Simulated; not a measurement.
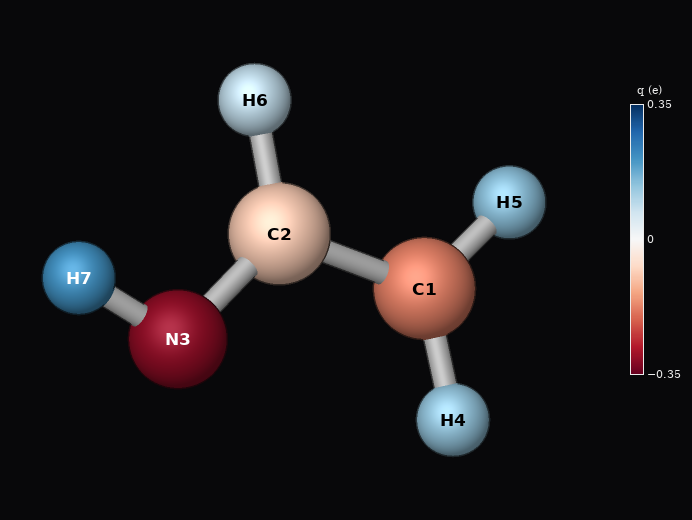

Atoms are coloured by their Mulliken charges. The species is neutral and a spin doublet. Computed geometry: PBE0-D4/def2-TZVP optimisation. No frequency run is at hand to confirm it as a minimum. Level of theory: UKS PBE0-D4/def2-TZVP.

Which atom carries the highest charge (most positive or least negative)?

Answer. H7 (0.21 e).

And the lowest?

Answer. N3 (−0.31 e).

List the Mulliken charges.

| atom | value (e) |
| --- | --- |
| C1 | −0.18 |
| C2 | −0.09 |
| N3 | −0.31 |
| H4 | 0.14 |
| H5 | 0.14 |
| H6 | 0.09 |
| H7 | 0.21 |

Mulliken values depend strongly on the basis set and can even reverse the polarity of a bond.

Run time: the PBE0-D4/def2-TZVP run behind this (7 atoms in its input) took 15 s (wall time) on 2 threads of Intel Xeon Platinum 8375C. The host was shared, so the time is rough. The program was a development build.
